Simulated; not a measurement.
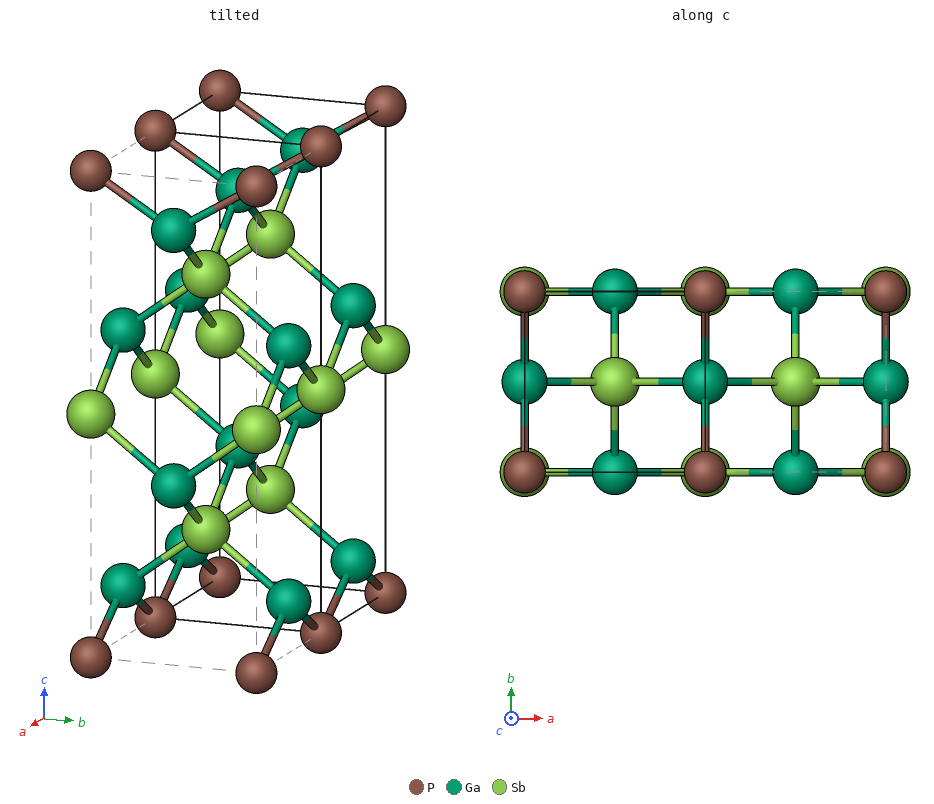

Ball-and-stick drawing of the structure, looking slightly off an axis and along the c axis. A block of 2×1×1 cells is shown, with one conventional unit cell in solid outline.

Ga4Sb3P, space group P-4m2 (No. 115), a = 4.22 Å, b = 4.22 Å, c = 11.91 Å, α = 90.00°, β = 90.00°, γ = 90.00°.

Electronic-structure method: difference of finished runs, DFT, HSE06, plane waves, PAW. Parameters: E_cut = 420 eV.

**Predict the gap.**

A semiconductor at this level, with a gap of 0.80 eV.

Its origin is a structure type filled with these elements by a generator (whether the compound takes this form wasn't checked). Earlier steps of the study, as a rule a relaxation of our own, may have changed the cell and positions, so they can lie some per cent off the listed ones. It went into a calculation with the program.
